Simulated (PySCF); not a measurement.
C7H9O: EPR calculation

The run: EPR calculation of C7H9O, multiplicity 2. Method and program: UKS B3LYP, pcH-1 on C H O, non-relativistic, mean-field spin-orbit, GIAO (PySCF 2.14.0).

It belongs to a series of runs on one base structure; here: H removed from sp3 C.

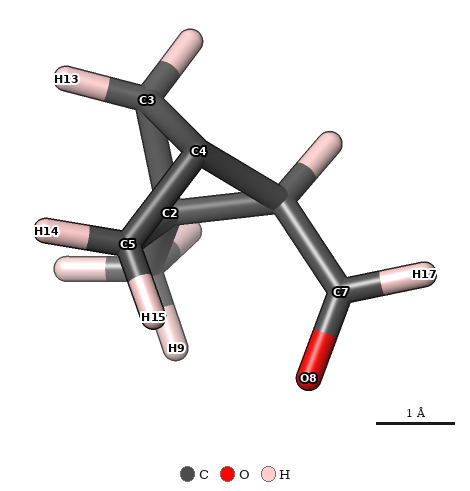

The structure as given in the input (stick view, seen at a tilt; atoms are numbered from 1 in the order of the input).

Input file:
```
{"job": {"kind": "epr", "basis": "pcH-1"}, "charge": 0, "multiplicity": 2}
C     -1.388604    -1.039777    -0.434726
C     -0.443350     0.087021    -0.102047
C     -0.505396     1.522412    -0.645646
C      0.694468     1.350249     0.288246
C     -0.171352     0.632453     1.315221
C      1.080480     0.017234    -0.416396
C      1.933702    -0.986252     0.241959
O      1.647909    -1.663867     1.201383
H     -1.074456    -1.939611     0.089392
H     -2.398468    -0.779937    -0.124129
H     -1.381236    -1.229219    -1.506507
H     -0.305521     1.667467    -1.702705
H     -1.319546     2.145724    -0.292157
H     -0.968004     1.211589     1.770046
H      0.314308    -0.030753     2.018400
H      1.356131     0.147449    -1.462177
H      2.921936    -1.100153    -0.248067
```

The first line tells a small driver script what to run in PySCF; the rest is the geometry in Å.

Run as:
```bash
OMP_NUM_THREADS=1 python <driver script> task.json out
```

Output:
```
UKS, coarse grid
  cycle   1  E = -347.09175881  |g| = 6.06e-01
  cycle   2  E = -346.52373823  |g| = 1.33e+00
  cycle   3  E = -347.23162445  |g| = 1.43e-01
  cycle   4  E = -347.23993430  |g| = 6.53e-02
  cycle   5  E = -347.24184658  |g| = 1.16e-02
  cycle   6  E = -347.24190775  |g| = 6.03e-03
  cycle   7  E = -347.24192690  |g| = 1.50e-03
  cycle   8  E = -347.24192809  |g| = 9.04e-04
UKS, final grid
  cycle   1  E = -347.24196797  |g| = 1.28e-03
  cycle   2  E = -347.24196687  |g| = 2.04e-03
  cycle   3  E = -347.24196873  |g| = 2.36e-04
  cycle   4  E = -347.24196875  |g| = 6.90e-05
  cycle   5  E = -347.24196875  |g| = 4.37e-05
  cycle   6  E = -347.24196876  |g| = 1.15e-05
E = -347.24196876 Eh   <S^2> = 0.7525 (exact 0.7500)
g shifts (ppm)      1          2          3
  rmc          -174       -174       -174
  gc              8         10         17
  oz_so           3        539        721
  total        -164        375        564
hyperfine (MHz)  atom isotope    a_iso     a_fc   dipolar eigenvalues
    0   13C      97.22      97.22     -7.45     -7.37     14.82
    1   13C      49.74      49.74     -3.12     -2.82      5.94
    2   13C      10.68      10.68     -9.89     -7.07     16.97
    3   13C     322.02     322.02    -62.26    -61.93    124.19
    4   13C      11.31      11.31    -10.38     -7.54     17.92
    5   13C      10.61      10.61    -10.59     -7.90     18.49
    6   13C      -3.04      -3.04     -1.54     -0.90      2.44
    7   17O      -2.00      -2.00     -5.92      2.66      3.25
    8    1H      -4.38      -4.38     -4.11     -1.48      5.59
    9    1H      -5.22      -5.22     -4.14     -1.84      5.98
   10    1H      -3.88      -3.88     -4.09     -1.71      5.79
   11    1H      -3.23      -3.23     -5.94     -3.45      9.39
   12    1H      -3.24      -3.24     -6.11     -3.45      9.56
   13    1H      -3.78      -3.78     -6.25     -3.40      9.65
   14    1H      -2.91      -2.91     -5.94     -3.85      9.79
   15    1H      -1.26      -1.26     -6.08     -3.79      9.87
   16    1H       0.45       0.45     -2.20     -1.36      3.56
```

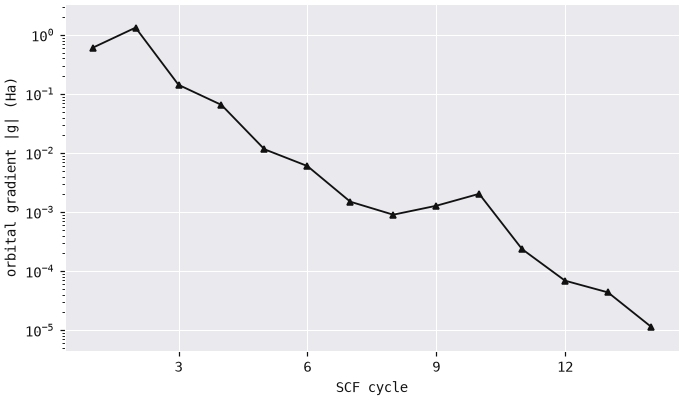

Convergence of the self-consistent field: orbital gradient |g| against the SCF cycle. All cycles printed in the log are drawn one after another.

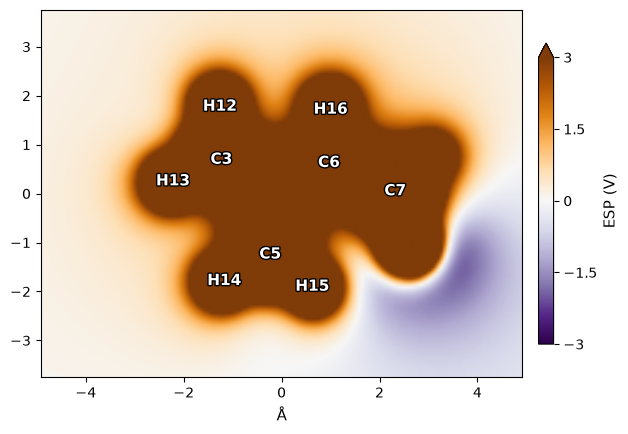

Molecular electrostatic potential on the plane of atoms C7, C6 and H16. Atoms in the plane: C and H.

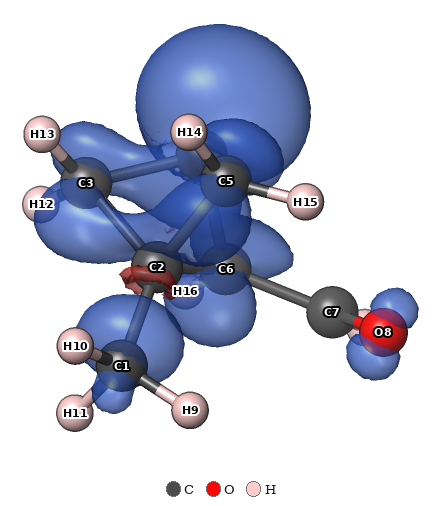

Isosurfaces of the spin density at +0.015 (blue) and −0.015 e/Å³ (red), seen at a tilt. The unpaired spin (1 electron) lies mostly on C4 (about 0.6), C5 (about 0.1), C6 (about 0.1) and C3 (about 0.1), in electrons by Hirshfeld's partition.

Key numbers:

```tsv
quantity	value
outcome	converged
total energy	−347.241969 hartree
⟨S²⟩	0.752
isotropic g	2.0026
hardware	1 CPU thread, shared host
wall time	94 s
peak memory	1.1 GiB
```

Hardware: one thread of Arm Neoverse V1. The machine was shared with other jobs.
